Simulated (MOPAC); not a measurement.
**A workflow on MgNH2Cl (SMILES [NH2][Mg][Cl])**

Wanted: energy and gradient (PM7), then energy and forces (PM7), then energy and gradient (PM7), then energy and forces (PM7), then energy and gradient (PM7), then energy and gradient (PM7), then energy and gradient (PM7) of MgNH2Cl. The setting varied is the surface segments. 

The calculation is run with MOPAC 23.2.5.

## Step 1: Starting point

MgNH2Cl: 5 atoms, total charge 0, spin state singlet. SMILES: `[NH2][Mg][Cl]`. The coordinates come from a PBE0-D4/def2-TZVP relaxation.

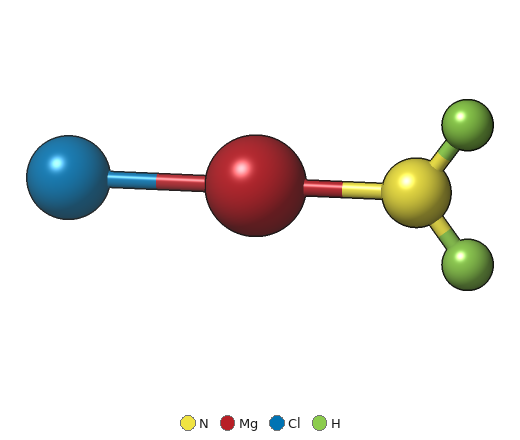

The structure, seen from a chosen angle (nitrogen yellow, magnesium red, chlorine blue, hydrogen green).

## Step 2: Energy and gradient at PM7 (COSMO water, surface segments 12) (run 1)

The input, mol.mop:

```
DISP GRADIENTS 1SCF NSPA=12 EPS=78.4 PM7 THREADS=1 AUX(PRECISION=6)
gradient of ClH2MgN

N     -0.617700 1     0.544600 1    -0.444600 1
Mg     0.624500 1    -0.561800 1     0.418000 1
Cl     2.072300 1    -1.850800 1     1.423300 1
H     -0.787700 1     1.519100 1    -0.248100 1
H     -1.241500 1     0.275300 1    -1.190000 1
```

Launch:

```sh
mopac mol.mop
```

mol.out, cut to the lines that bear on the results:

```text
MOPAC v23.2.5
PM7 CALCULATION RESULTS
[...]
           Empirical Formula: H2 N Mg Cl  =     5 atoms
      MOLECULAR POINT GROUP   :   C2v
[...]
     SCF FIELD WAS ACHIEVED
[...]
                              SUM =        -13.97044 KCAL/MOL = FINAL HEAT OF FORMATION
          VAN DER WAALS AREA      =        100.91 SQUARE ANGSTROMS
          TOTAL ENERGY            =       -504.08723 EV
          ELECTRONIC ENERGY       =       -282.60347 EV
          CORE-CORE REPULSION     =       -221.48376 EV
          DIELECTRIC ENERGY       =         -1.07083 EV
          COSMO AREA              =        100.91 SQUARE ANGSTROMS
          COSMO VOLUME            =         80.73 CUBIC ANGSTROMS
          GRADIENT NORM           =        146.79280          =       65.64773 PER ATOM
          IONIZATION POTENTIAL    =          8.635053 EV
          HOMO LUMO ENERGIES (EV) =         -8.635  1.834
          NO. OF FILLED LEVELS    =          8
[...]
                             CARTESIAN COORDINATES
   1    N       -0.617700000     0.544600000    -0.444600000
   2   Mg        0.624500000    -0.561800000     0.418000000
   3   Cl        2.072300000    -1.850800000     1.423300000
   4    H       -0.787700000     1.519100000    -0.248100000
   5    H       -1.241500000     0.275300000    -1.190000000
           Empirical Formula: H2 N Mg Cl  =     5 atoms
      MOLECULAR POINT GROUP   :   C2v
[...]
              NET ATOMIC CHARGES AND DIPOLE CONTRIBUTIONS
  ATOM NO.   TYPE          CHARGE      No. of ELECS.   s-Pop       p-Pop       d-Pop
    1          N          -1.086658        6.0867     1.60212     4.48454
    2         Mg           1.200581        0.7994     0.43259     0.36683
    3         Cl          -0.654661        7.6547     1.98010     5.67355     0.00101
    4          H           0.270351        0.7296     0.72965
    5          H           0.270388        0.7296     0.72961
 DIPOLE           X         Y         Z       TOTAL
 POINT-CHG.    -2.326     2.068    -1.612     3.505
 HYBRID        -0.317     0.267    -0.209     0.464
 SUM           -2.643     2.334    -1.821     3.969
[...]
 * JOB ENDED NORMALLY *
[...]
```

Run time: 0.04 s. Hardware: 1 thread of Arm Neoverse N1, shared host.

## Step 3: Energy and gradient at PM7 (COSMO water, surface segments 32) (run 2)

The input, job.mop:

```
PM7 DISP EPS=78.4 NSPA=32 GRADIENTS 1SCF AUX(PRECISION=6) T=10M THREADS=1
PM7 gradient

N     -0.617700 1     0.544600 1    -0.444600 1
Mg     0.624500 1    -0.561800 1     0.418000 1
Cl     2.072300 1    -1.850800 1     1.423300 1
H     -0.787700 1     1.519100 1    -0.248100 1
H     -1.241500 1     0.275300 1    -1.190000 1
```

Launch:

```sh
mopac job.mop
```

job.out, cut to the lines that bear on the results:

```text
MOPAC v23.2.5
PM7 CALCULATION RESULTS
[...]
           Empirical Formula: H2 N Mg Cl  =     5 atoms
      MOLECULAR POINT GROUP   :   C2v
[...]
     SCF FIELD WAS ACHIEVED
[...]
                              SUM =        -10.01860 KCAL/MOL = FINAL HEAT OF FORMATION
          VAN DER WAALS AREA      =        100.91 SQUARE ANGSTROMS
          TOTAL ENERGY            =       -503.91586 EV
          ELECTRONIC ENERGY       =       -285.97486 EV
          CORE-CORE REPULSION     =       -217.94101 EV
          DIELECTRIC ENERGY       =         -0.86296 EV
          COSMO AREA              =        100.91 SQUARE ANGSTROMS
          COSMO VOLUME            =         80.73 CUBIC ANGSTROMS
          GRADIENT NORM           =        142.46318          =       63.71147 PER ATOM
          IONIZATION POTENTIAL    =          8.585505 EV
          HOMO LUMO ENERGIES (EV) =         -8.586  1.619
          NO. OF FILLED LEVELS    =          8
[...]
                             CARTESIAN COORDINATES
   1    N       -0.617700000     0.544600000    -0.444600000
   2   Mg        0.624500000    -0.561800000     0.418000000
   3   Cl        2.072300000    -1.850800000     1.423300000
   4    H       -0.787700000     1.519100000    -0.248100000
   5    H       -1.241500000     0.275300000    -1.190000000
           Empirical Formula: H2 N Mg Cl  =     5 atoms
      MOLECULAR POINT GROUP   :   C2v
[...]
              NET ATOMIC CHARGES AND DIPOLE CONTRIBUTIONS
  ATOM NO.   TYPE          CHARGE      No. of ELECS.   s-Pop       p-Pop       d-Pop
    1          N          -1.073249        6.0732     1.59910     4.47415
    2         Mg           1.171916        0.8281     0.44546     0.38263
    3         Cl          -0.641440        7.6414     1.98002     5.66042     0.00100
    4          H           0.271447        0.7286     0.72855
    5          H           0.271326        0.7287     0.72867
 DIPOLE           X         Y         Z       TOTAL
 POINT-CHG.    -2.330     2.072    -1.615     3.511
 HYBRID        -0.312     0.277    -0.213     0.468
 SUM           -2.642     2.349    -1.827     3.979
[...]
 * JOB ENDED NORMALLY *
[...]
```

It took 0.04 s on 1 thread of Arm Neoverse N1, shared host.

Runs 3 to 6 aren't shown in full; the table further down has their settings and results.

## Step 4: Energy and forces at PM7 (COSMO water, surface segments 252) (run 7)

The input, input.mop:

```
PM7 NSPA=252 SINGLET 1SCF GRADIENTS EPS=78.4 DISP THREADS=1 AUX(PRECISION=6)
ClH2MgN charge 0

N -0.617700 1 0.544600 1 -0.444600 1
Mg 0.624500 1 -0.561800 1 0.418000 1
Cl 2.072300 1 -1.850800 1 1.423300 1
H -0.787700 1 1.519100 1 -0.248100 1
H -1.241500 1 0.275300 1 -1.190000 1
```

Launch:

```sh
mopac input.mop
```

input.out, cut to the lines that bear on the results:

```text
MOPAC v23.2.5
PM7 CALCULATION RESULTS
[...]
           Empirical Formula: H2 N Mg Cl  =     5 atoms
      MOLECULAR POINT GROUP   :   C2v
[...]
     SCF FIELD WAS ACHIEVED
[...]
                              SUM =         -7.94692 KCAL/MOL = FINAL HEAT OF FORMATION
          VAN DER WAALS AREA      =        100.91 SQUARE ANGSTROMS
          TOTAL ENERGY            =       -503.82603 EV
          ELECTRONIC ENERGY       =       -288.43967 EV
          CORE-CORE REPULSION     =       -215.38635 EV
          DIELECTRIC ENERGY       =         -0.75765 EV
          COSMO AREA              =        100.91 SQUARE ANGSTROMS
          COSMO VOLUME            =         80.73 CUBIC ANGSTROMS
          GRADIENT NORM           =        140.80591          =       62.97032 PER ATOM
          IONIZATION POTENTIAL    =          8.570378 EV
          HOMO LUMO ENERGIES (EV) =         -8.570  1.507
          NO. OF FILLED LEVELS    =          8
[...]
                             CARTESIAN COORDINATES
   1    N       -0.617700000     0.544600000    -0.444600000
   2   Mg        0.624500000    -0.561800000     0.418000000
   3   Cl        2.072300000    -1.850800000     1.423300000
   4    H       -0.787700000     1.519100000    -0.248100000
   5    H       -1.241500000     0.275300000    -1.190000000
           Empirical Formula: H2 N Mg Cl  =     5 atoms
      MOLECULAR POINT GROUP   :   C2v
[...]
              NET ATOMIC CHARGES AND DIPOLE CONTRIBUTIONS
  ATOM NO.   TYPE          CHARGE      No. of ELECS.   s-Pop       p-Pop       d-Pop
    1          N          -1.064004        6.0640     1.59744     4.46657
    2         Mg           1.157920        0.8421     0.45176     0.39032
    3         Cl          -0.634432        7.6344     1.97994     5.65349     0.00100
    4          H           0.270207        0.7298     0.72979
    5          H           0.270310        0.7297     0.72969
 DIPOLE           X         Y         Z       TOTAL
 POINT-CHG.    -2.319     2.061    -1.607     3.494
 HYBRID        -0.317     0.281    -0.218     0.476
 SUM           -2.636     2.342    -1.825     3.970
[...]
 * JOB ENDED NORMALLY *
[...]
```

It took 0.06 s on 1 thread of Arm Neoverse N1, shared host.

## Step 5: Overview of the runs

```
run                                    level  surface segments  heat of formation (kcal/mol)  dipole moment (D)  HOMO energy (eV)  LUMO energy (eV)  wall time
  1   PM7 (COSMO water, surface segments 12)                12                        -13.97               3.97             -8.63              1.83     0.04 s
  2   PM7 (COSMO water, surface segments 32)                32                        -10.02               3.98             -8.59              1.62     0.04 s
  3   PM7 (COSMO water, surface segments 42)                42                         -9.45               3.98             -8.57              1.58     0.04 s
  4   PM7 (COSMO water, surface segments 92)                92                         -8.47               3.98             -8.57              1.54     0.04 s
  5  PM7 (COSMO water, surface segments 122)               122                         -8.25               3.97             -8.57              1.52     0.04 s
  6  PM7 (COSMO water, surface segments 162)               162                         -8.05               3.97             -8.57              1.51     0.04 s
  7  PM7 (COSMO water, surface segments 252)               252                         -7.95               3.97             -8.57              1.51     0.06 s
```

Convergence of the heat of formation of singlet MgNH2Cl with the surface segments, against the last point:

| surface segments | from the last (mEh) | wall time |
| --- | --- | --- |
| 12 | -9.599 | 0.04 s |
| 32 | -3.301 | 0.04 s |
| 42 | -2.397 | 0.04 s |
| 92 | -0.831 | 0.04 s |
| 122 | -0.482 | 0.04 s |
| 162 | -0.167 | 0.04 s |
| 252 | +0.000 | 0.06 s |

Convergence of the dipole moment of singlet MgNH2Cl with the surface segments, against the last point:

```
surface segments  from the last (D)  wall time
              12            -0.0017     0.04 s
              32            +0.0091     0.04 s
              42            +0.0110     0.04 s
              92            +0.0057     0.04 s
             122            +0.0018     0.04 s
             162            +0.0004     0.04 s
             252            +0.0000     0.06 s
```

## Step 6: Summary of results

```
                                             quantity          value
                             run 7, PM7: total energy   -18.51527 Eh
                            run 7, PM7: dipole moment         3.97 D
                              run 7, PM7: HOMO energy       -8.57 eV
                              run 7, PM7: LUMO energy        1.51 eV
                            run 7, PM7: HOMO–LUMO gap       10.08 eV
                        run 7, PM7: dispersion energy   -1.02 kJ/mol
run 7, PM7: heat of formation at this unrelaxed shape  -7.9 kcal/mol
                 run 7, PM7: largest force on an atom     4.931 eV/Å
```

What this shows: For the heat of formation of singlet MgNH2Cl to stay within 5 mEh of the last point, 32 is the first point of the series from which all later ones do (0.04 s against 0.06 s). For the heat of formation of singlet MgNH2Cl to stay within 1 mEh of the last point, 92 is the first point of the series from which all later ones do (0.04 s against 0.06 s). For the dipole moment of singlet MgNH2Cl to stay within 0.01 D of the last point, 92 is the first point of the series from which all later ones do (0.04 s against 0.06 s). Over the runs the total energy spans 0.261 eV. All runs together took 0.3 s, the longest 0.06 s.
